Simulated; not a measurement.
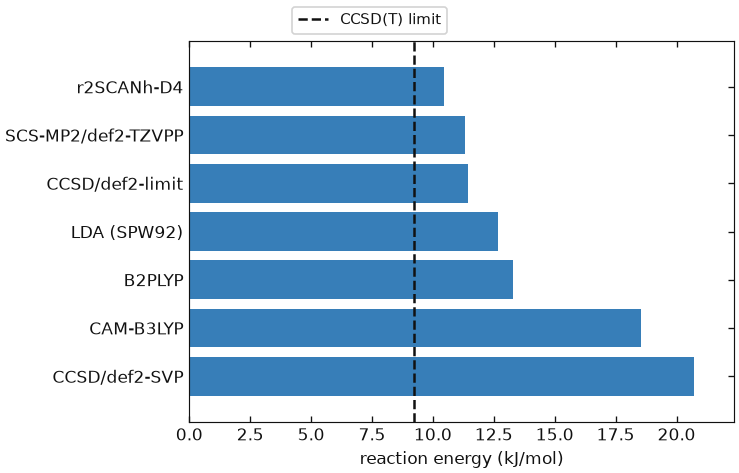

Electronic reaction energy of BN₂H₅O (NB(N)O) + HCl (Cl) → BN₂H₄Cl (NB(N)Cl) + H₂O (O) (SMILES in brackets) at several levels (functionals in def2-TZVPP unless a basis is named), isolated molecules at PBE0-D4 triple-zeta geometries, minima by their frequencies, no zero-point or thermal terms. The line is frozen-core CCSD(T) at the basis limit (MP2 extrapolated from triple and quadruple zeta, plus CCSD(T) less MP2 in a smaller set). B2PLYP holds a correlation term that converges slowly with the basis, so part of the distance to the limit is basis error. No dispersion term is added to B2PLYP and CAM-B3LYP. The distance of SCS-MP2/def2-TZVPP and CCSD/def2-SVP to the limit includes basis error.

Question: Which level comes closest to the line (CCSD(T) limit), and which misses most?

Answer: Closest r2SCANh-D4 (10.5 kJ/mol), against 9.2 kJ/mol; farthest CCSD/def2-SVP (20.7 kJ/mol).

Question: What do zero-point energy and temperature add?

Answer: Zero-point change 5.6 kJ/mol; at 298.15 K and 1 bar the CCSD(T) limit plus thermal terms gives an enthalpy of reaction of 14.1 and a free energy of 17.6 kJ/mol (harmonic PBE0-D4 modes, ideal gas).
